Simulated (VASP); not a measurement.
# Match the bands to the compounds

ZrS₂ and ZrSe₂ in single layers of one structure, both calculated in VASP with the PBE functional and spin–orbit coupling. They differ in one element alone, S and Se, which stand in one column of the periodic table. Each panel has its zero at its own valence-band top.

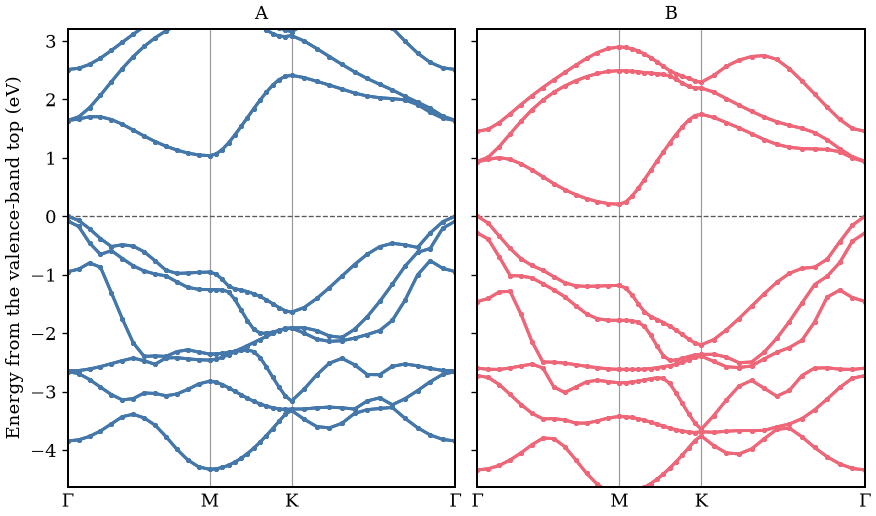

**Which panel shows which compound? The gap falls down the column in these runs.**

A is ZrS₂ and B is ZrSe₂.

```
compound  a (Å)  gap on the path (eV)      kind  valence top  conduction bottom
    ZrS₂   3.64                  1.04  indirect            Γ                  M
   ZrSe₂   3.75                  0.20  indirect            Γ                  M
```

Both gaps are indirect on this path. Spin–orbit coupling is included.

Wall times of the underlying runs (VASP, SCF and bands, PBE+D3(BJ), spin-orbit, 3 atoms, k-mesh 9×9×1, cutoff 350 eV), on shared hosts:

| formula | hardware | wall time |
| --- | --- | --- |
| ZrS2 | 4 MPI ranks of AMD EPYC 7R43 (Zen 3) | 94 s |
| ZrSe2 | 4 MPI ranks of Intel Xeon Platinum 8259CL at 2.50GHz (Skylake/Cascade Lake) | 2.6 min |
